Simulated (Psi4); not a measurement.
# GaNH$_{4}$: single-point calculation

System: GaNH$_{4}$.
Method: A-CCSD(T)/6-31G, RHF (Psi4 1.11).

The geometry comes from this level: GFN2-xTB.

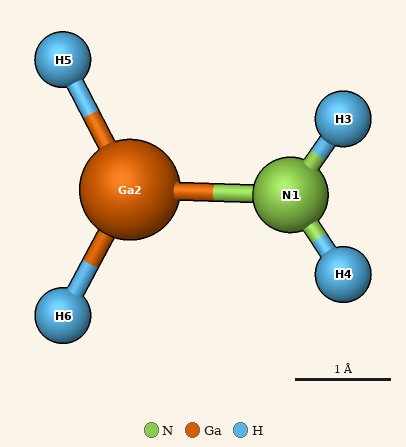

*The structure (ball-and-stick view, seen at a tilt; atoms are numbered from 1 in the order of the input). Sticks mark near contacts.*

Bond lengths as drawn: Ga–H 1.55 Å, Ga–N 1.80 Å and H–N 1.01 Å.

## Key numbers

```csv
quantity,value
outcome,converged
total energy,−1980.018213 hartree
SCF energy,−1979.680539 hartree
MP2 energy,−1980.008775 hartree
CCSD energy,−1980.012471 hartree
correlation energy,−0.337674 hartree
basis functions,46
T1 diagnostic,0.016
HOMO of the SCF reference,−10.66 eV
LUMO of the SCF reference,1.87 eV
hardware,"1 thread of Intel Xeon (Granite Rapids), 64 GiB of memory available, shared host"
wall time,4.2 s
peak memory,0.21 GiB
```

## The input (gah4n.dat)
```
memory 1600 MB

molecule system {
  N     -0.010890    -0.953070     0.044760
  Ga     0.008780     0.846340    -0.041070
  H      0.261590    -1.585910    -0.698360
  H     -0.294460    -1.503880     0.847580
  H      0.468650     1.533200    -1.349240
  H     -0.433670     1.663320     1.196330
  units angstrom
}

set globals {
  basis 6-31G
  freeze_core true
}

energy("a-ccsd(t)")
```

Launched with:
```bash
psi4 -i gah4n.dat -o gah4n.out -n 1
```

## Output
```
Psi4 1.11 release

   => Loading Basis Set <=

    Name: 6-31G
    Role: ORBITAL
    Keyword: BASIS

         ---------------------------------------------------------
                                   SCF
                              RHF Reference
                        1 Threads,   1525 MiB Core
         ---------------------------------------------------------

  ==> Geometry <==

    Molecular point group: c1
    Full point group: C1

    Geometry (in Angstrom), charge = 0, multiplicity = 1:

       Center              X                  Y                   Z               Mass
    ------------   -----------------  -----------------  -----------------  -----------------
         N           -0.016119989008    -1.471655009853     0.070147717514    14.003074004430
         GA           0.003550010992     0.327754990147    -0.015682282486    68.925573500000
         H            0.256360010992    -2.104495009853    -0.672972282486     1.007825032230
         H           -0.299689989008    -2.022465009853     0.872967717514     1.007825032230
         H            0.463420010992     1.014614990147    -1.323852282486     1.007825032230
         H           -0.438899989008     1.144734990147     1.221717717514     1.007825032230

  Running in c1 symmetry.

  Rotational constants: A =      3.33971  B =      0.34558  C =      0.31317 [cm^-1]
  Rotational constants: A = 100121.83983  B =  10360.19202  C =   9388.69829 [MHz]
  Nuclear repulsion =  108.900074512436206

  Charge       = 0
  Multiplicity = 1
  Electrons    = 42
  Nalpha       = 21
  Nbeta        = 21

  ==> Algorithm <==

  SCF Algorithm Type is PK.
  DIIS enabled.
  MOM disabled.
  Fractional occupation disabled.
  Guess Type is SAD.
  Energy threshold   = 1.00e-08
  Density threshold  = 1.00e-08
  Integral threshold = 1.00e-12

  ==> Primary Basis <==

  Basis Set: 6-31G
    Blend: 6-31G
    Number of shells: 24
    Number of basis functions: 46
    Number of Cartesian functions: 46
    Spherical Harmonics?: false
    Max angular momentum: 2

  ==> Integral Setup <==

  Using in-core PK algorithm.
   Calculation information:
      Number of atoms:                   6
      Number of AO shells:              24
      Number of primitives:             72
      Number of atomic orbitals:        46
      Number of basis functions:        46

      Integral cutoff                 1.00e-12
      Number of threads:                 1

  Performing in-core PK
  Using 1169642 doubles for integral storage.
  We computed 44061 shell quartets total.
  Whereas there are 45150 unique shell quartets.

  ==> DiskJK: Disk-Based J/K Matrices <==

    J tasked:                  Yes
    K tasked:                  Yes
    wK tasked:                  No
    Memory [MiB]:             1144
    Schwarz Cutoff:          1E-12

  Minimum eigenvalue in the overlap matrix is 7.9172915114E-04.
  Reciprocal condition number of the overlap matrix is 1.6948381256E-04.
    Using symmetric orthogonalization.

  ==> Pre-Iterations <==

  SCF Guess: Superposition of Atomic Densities via on-the-fly atomic UHF (no occupation information).

   -------------------------
    Irrep   Nso     Nmo
   -------------------------
     A         46      46
   -------------------------
    Total      46      46
   -------------------------

  ==> Iterations <==

                        Total Energy        Delta E     RMS |[F,P]|

   @RHF iter SAD: -1975.25754821246983   -1.97526e+03   0.00000e+00
   @RHF iter   1: -1978.12916196587184   -2.87161e+00   5.84134e-02 ADIIS/DIIS
   @RHF iter   2: -1978.68521830855116   -5.56056e-01   5.40923e-02 ADIIS/DIIS
   @RHF iter   3: -1979.66522744033796   -9.80009e-01   5.96636e-03 ADIIS/DIIS
   @RHF iter   4: -1979.68028035182942   -1.50529e-02   3.39970e-04 ADIIS/DIIS
   @RHF iter   5: -1979.68051627135628   -2.35920e-04   8.15001e-05 DIIS
   @RHF iter   6: -1979.68053393430228   -1.76629e-05   4.76725e-05 DIIS
   @RHF iter   7: -1979.68053799333097   -4.05903e-06   1.07882e-05 DIIS
   @RHF iter   8: -1979.68053856252936   -5.69198e-07   2.16164e-06 DIIS
   @RHF iter   9: -1979.68053858066537   -1.81360e-08   2.97182e-07 DIIS
   @RHF iter  10: -1979.68053858086523   -1.99861e-10   5.65377e-08 DIIS
   @RHF iter  11: -1979.68053858087433   -9.09495e-12   6.03803e-09 DIIS
  Energy and wave function converged.

  ==> Post-Iterations <==

    Orbital Energies [Eh]
    ---------------------

    Doubly Occupied:

       1A   -378.788912     2A    -48.161726     3A    -42.494198
       4A    -42.491621     5A    -42.491406     6A    -15.530708
       7A     -6.381521     8A     -4.477529     9A     -4.473346
      10A     -4.472917    11A     -1.180929    12A     -1.167618
      13A     -1.166602    14A     -1.166439    15A     -1.163523
      16A     -1.084170    17A     -0.626404    18A     -0.616510
      19A     -0.481996    20A     -0.419827    21A     -0.391736

    Virtual:

      22A      0.068636    23A      0.118394    24A      0.151528
      25A      0.161833    26A      0.245631    27A      0.271864
      28A      0.308246    29A      0.308820    30A      0.386918
      31A      0.441207    32A      1.008436    33A      1.115012
      34A      1.141527    35A      1.192323    36A      1.198820
      37A      1.257801    38A      1.309650    39A      1.463015
      40A      1.809376    41A      2.865638    42A      2.898540
      43A      2.930020    44A      2.989868    45A      3.085701
      46A     68.634177

    Final Occupation by Irrep:
              A
    DOCC [    21 ]
    NA   [    21 ]
    NB   [    21 ]

  @RHF Final Energy: -1979.68053858087433

   => Energetics <=

    Nuclear Repulsion Energy =            108.9000745124362055
    One-Electron Energy =               -2978.7019506571550664
    Two-Electron Energy =                 890.1213375638444631
    Total Energy =                      -1979.6805385808743267

Computation Completed

Properties will be evaluated at   0.000000,   0.000000,   0.000000 [a0]

Properties computed using the SCF density matrix

 Multipole Moments:

 ------------------------------------------------------------------------------------
     Multipole            Electronic (a.u.)      Nuclear  (a.u.)        Total (a.u.)
 ------------------------------------------------------------------------------------

 L = 1.  Multiply by 2.5417464519 to convert [e a0] to [Debye]
 Dipole X            :          0.0378091           -0.0408172           -0.0030081
 Dipole Y            :          3.6071642           -3.9850363           -0.3778721
 Dipole Z            :         -0.1750661            0.1941583            0.0190922
 Magnitude           :                                                    0.3783661

 ------------------------------------------------------------------------------------

	total time  =          0 seconds =       0.00 minutes
 MINTS: Wrapper to libmints.

   Calculation information:
      Number of threads:                 1
      Number of atoms:                   6
      Number of AO shells:              24
      Number of SO shells:              24
      Number of primitives:             72
      Number of atomic orbitals:        46
      Number of basis functions:        46

      Number of irreps:                  1
      Integral cutoff                 1.00e-12
      Number of functions per irrep: [  46 ]

 OEINTS: Overlap, kinetic, potential, dipole, and quadrupole integrals
         stored in file 35.

      Computing two-electron integrals...done
      Computed 491427 non-zero two-electron integrals.
        Stored in file 33.

	Wfn Parameters:
	--------------------
	Wavefunction         = CCSD_AT
	Number of irreps     = 1
	Number of MOs        = 46
	Number of active MOs = 36
	AO-Basis             = NONE
	Semicanonical        = false
	Reference            = RHF
	Print Level          = 1

	IRREP	# MOs	# FZDC	# DOCC	# SOCC	# VIRT	# FZVR
	-----	-----	------	------	------	------	------
	 A	   46	    10	    11	    0	    25	    0
	Transforming integrals...
	IWL integrals will be deleted.
	(OO|OO)...
	Presorting SO-basis two-electron integrals.
	Sorting File: SO Ints (nn|nn) nbuckets = 1
	Constructing frozen core operators
	Starting first half-transformation.
	Sorting half-transformed integrals.
	First half integral transformation complete.
	Starting second half-transformation.
	Two-electron integral transformation complete.
	(OO|OV)...
	Starting second half-transformation.
	Two-electron integral transformation complete.
	(OO|VV)...
	Starting second half-transformation.
	Two-electron integral transformation complete.
	(OV|OO)...
	Starting first half-transformation.
	Sorting half-transformed integrals.
	First half integral transformation complete.
	Starting second half-transformation.
	Two-electron integral transformation complete.
	(OV|OV)...
	Starting second half-transformation.
	Two-electron integral transformation complete.
	(OV|VV)...
	Starting second half-transformation.
	Two-electron integral transformation complete.
	(VV|OO)...
	Starting first half-transformation.
	Sorting half-transformed integrals.
	First half integral transformation complete.
	Starting second half-transformation.
	Two-electron integral transformation complete.
	(VV|OV)...
	Starting second half-transformation.
	Two-electron integral transformation complete.
	(VV|VV)...
	Starting second half-transformation.
	Two-electron integral transformation complete.
	Frozen core energy     =  -1956.69964869682599

	Size of irrep 0 of <ab|cd> integrals:      0.391 (MW) /      3.125 (MB)
	Total:                                     0.391 (MW) /      3.125 (MB)

	Size of irrep 0 of <ia|bc> integrals:      0.172 (MW) /      1.375 (MB)
	Total:                                     0.172 (MW) /      1.375 (MB)

	Size of irrep 0 of tijab amplitudes:       0.076 (MW) /      0.605 (MB)
	Total:                                     0.076 (MW) /      0.605 (MB)

	Nuclear Rep. energy          =    108.90007451243621
	SCF energy                   =  -1979.68053858087433
	One-electron energy          =   -244.83042093636908
	Two-electron energy          =    112.94945653988623
	Reference energy             =  -1979.68053858087274

	total time  =          0 seconds =       0.00 minutes
            **************************
            *                        *
            *        CCENERGY        *
            *                        *
            **************************

    Nuclear Rep. energy (wfn)     =  108.900074512436206
    SCF energy          (wfn)     = -1979.680538580874327
    Reference energy    (file100) = -1979.680538580872735

    Input parameters:
    -----------------
    Wave function   =     CCSD_AT
    Reference wfn   =     RHF
    Brueckner       =     No
    Memory (Mbytes) =     1600.0
    Maxiter         =     50
    R_Convergence   =     1.0e-07
    E_Convergence   =     1.0e-06
    Restart         =     Yes
    DIIS            =     Yes
    AO Basis        =     NONE
    ABCD            =     NEW
    Cache Level     =     2
    Cache Type      =     LOW
    Print Level     =     1
    Num. of threads =     1
    # Amps to Print =     10
    Print MP2 Amps? =     No
    Analyze T2 Amps =     No
    Print Pair Ener =     No
    Local CC        =     No
    SCS-MP2         =     False
    SCSN-MP2        =     False
    SCS-CCSD        =     False

MP2 correlation energy -0.3282361620219936
                Solving CC Amplitude Equations
                ------------------------------
  Iter             Energy              RMS        T1Diag      D1Diag    New D1Diag    D2Diag
  ----     ---------------------    ---------   ----------  ----------  ----------   --------
     0        -0.328236162021994    0.000e+00    0.000000    0.000000    0.000000    0.104688
     1        -0.316849775696227    6.618e-02    0.009836    0.034962    0.034962    0.112877
     2        -0.329629439306456    2.523e-02    0.011382    0.042232    0.042232    0.124062
     3        -0.332185258601415    1.293e-02    0.014379    0.055323    0.055323    0.130342
     4        -0.331808463118284    3.975e-03    0.015268    0.059978    0.059978    0.130786
     5        -0.331964282511487    1.688e-03    0.015734    0.062639    0.062639    0.130700
     6        -0.331944709348443    4.665e-04    0.015840    0.063309    0.063309    0.130582
     7        -0.331932000644413    1.159e-04    0.015852    0.063407    0.063407    0.130555
     8        -0.331932921314283    3.364e-05    0.015856    0.063433    0.063433    0.130555
     9        -0.331932588285953    8.733e-06    0.015856    0.063436    0.063436    0.130555
    10        -0.331932243849972    2.635e-06    0.015856    0.063437    0.063437    0.130555
    11        -0.331932350199148    8.409e-07    0.015856    0.063436    0.063436    0.130555
    12        -0.331932334949673    2.263e-07    0.015856    0.063437    0.063437    0.130555
    13        -0.331932350923949    8.074e-08    0.015856    0.063436    0.063436    0.130555

    Iterations converged.

    Largest TIA Amplitudes:
             10   0        -0.0607776362
             10   5        -0.0165703912
              7   4        -0.0151141279
              7   1        -0.0105343015
              5   1        -0.0091687631
              8   4         0.0087288975
              9   6        -0.0079517035
              7   9        -0.0077848864
              4   6         0.0073623414
              9   3         0.0073492952

    Largest TIjAb Amplitudes:
      9   9   4   4        -0.0589370741
     10  10  10  10        -0.0481886329
     10  10   0   0        -0.0456159144
      8   8   4   4        -0.0331783806
     10  10   0  10        -0.0314260642
     10  10  10   0        -0.0314260642
      6   6   6   6        -0.0308544168
      9   9   8   8        -0.0260847205
      3   3  19  19        -0.0246875688
      8   8   9   9        -0.0244865049

    SCF energy       (wfn)                    = -1979.680538580874327
    Reference energy (file100)                = -1979.680538580872735

    Opposite-spin MP2 correlation energy      =   -0.233794753714533
    Same-spin MP2 correlation energy          =   -0.094441408307460
    Singles MP2 correlation energy            =   -0.000000000000000
    MP2 correlation energy                    =   -0.328236162021994
      * MP2 total energy                      = -1980.008774742894730

    Opposite-spin CCSD correlation energy     =   -0.251857559823662
    Same-spin CCSD correlation energy         =   -0.080074791100285
    Singles CCSD correlation energy           =    0.000000000000000
    CCSD correlation energy                   =   -0.331932350923949
      * CCSD total energy                     = -1980.012470931796770

			**************************
			*                        *
			*         CCHBAR         *
			*                        *
			**************************

			**************************
			*        CCLAMBDA        *
			**************************

	Nuclear Rep. energy (wfn)     =  108.900074512436206
	Reference           (wfn)     =                    0
	SCF energy          (wfn)     = -1979.680538580874327
	Reference energy    (CC_INFO) = -1979.680538580872735

	Input parameters:
	-----------------
	Maxiter           =     50
	Convergence       = 1.0e-07
	Restart           =     No
	Cache Level       =     2
	Model III         =     No
	DIIS              =     Yes
	AO Basis          =     No
	ABCD              =     NEW
	Local CC          =     No
	Parameters for left-handed eigenvectors:
	    Irr   Root  Ground-State?    EOM energy        R0
	  1   0     0        Yes       0.0000000000   1.0000000000
	Labels for eigenvector 1:
	LIA 0 -1, Lia 0 -1, LIJAB 0 -1, Lijab 0 -1, LIjAb 0 -1, 2LIjAb - LIjbA 0 -1
	Deleting old CC_LAMBDA data.
	Symmetry of left-hand state: A
	Symmetry of left-hand eigenvector: A

	          Solving Lambda Equations
	          ------------------------
	Iter     PseudoEnergy or Norm         RMS
	----     ---------------------     --------
	   0        -0.332244698098990    0.000e+00
	   1        -0.332523393318823    2.159e-02
	   2        -0.330623869409583    5.105e-03
	   3        -0.330453384630850    3.286e-03
	   4        -0.330363202041197    1.168e-03
	   5        -0.330371301421956    4.559e-04
	   6        -0.330380017772385    1.344e-04
	   7        -0.330377651270458    3.431e-05
	   8        -0.330377092291892    1.115e-05
	   9        -0.330377483801289    2.699e-06
	  10        -0.330377429699237    7.421e-07
	  11        -0.330377437696444    2.372e-07
	  12        -0.330377430827740    6.521e-08

	Largest LIA Amplitudes:
	         10   0        -0.0447822177
	         10   5        -0.0127856022
	          7   4        -0.0120938055
	          8   4         0.0102586421
	          7   1        -0.0088480338
	          9   6        -0.0084175997
	          9   3         0.0076587676
	          6  12         0.0073819339
	         10  10         0.0068599955
	          5   1        -0.0061423687

	Largest LIjAb Amplitudes:
	  9   9   4   4        -0.0573409608
	 10  10  10  10        -0.0475578619
	 10  10   0   0        -0.0416938036
	  8   8   4   4        -0.0320547179
	 10  10   0  10        -0.0308418506
	 10  10  10   0        -0.0308418506
	  6   6   6   6        -0.0303254480
	  9   9   8   8        -0.0255522531
	  3   3  19  19        -0.0247885178
	  1   1  20  20        -0.0242017963

	Iterations converged.

	Overlap <L|e^T> =        0.88399363737
            **************************
            *                        *
            *        CCTRIPLES       *
            *                        *
            **************************

    Wave function   =    CCSD_AT
    Reference wfn   =      RHF

    Nuclear Rep. energy (wfn)                =  108.900074512436206
    SCF energy          (wfn)                = -1979.680538580874327
    Reference energy    (file100)            = -1979.680538580872735
    CCSD energy         (file100)            =   -0.331932350923949
    Total CCSD energy   (file100)            = -1980.012470931796770

    Number of ijk index combinations:              286
    (aT) energy                                =   -0.005741830988018
      * CCSD(aT) total energy                  = -1980.018212762784742

    Psi4 run time: 0:00:03.24
```

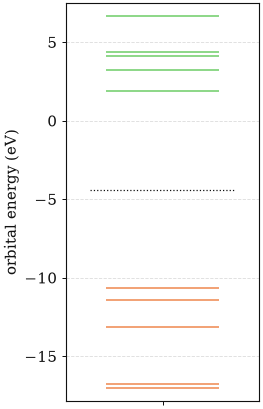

*Orbital energies near the frontier (SCF reference); the dotted line parts filled from empty levels, and levels within 0.02 eV of each other stand side by side.*

Highest filled −10.66 eV, lowest empty 1.87 eV, 12.53 eV apart.
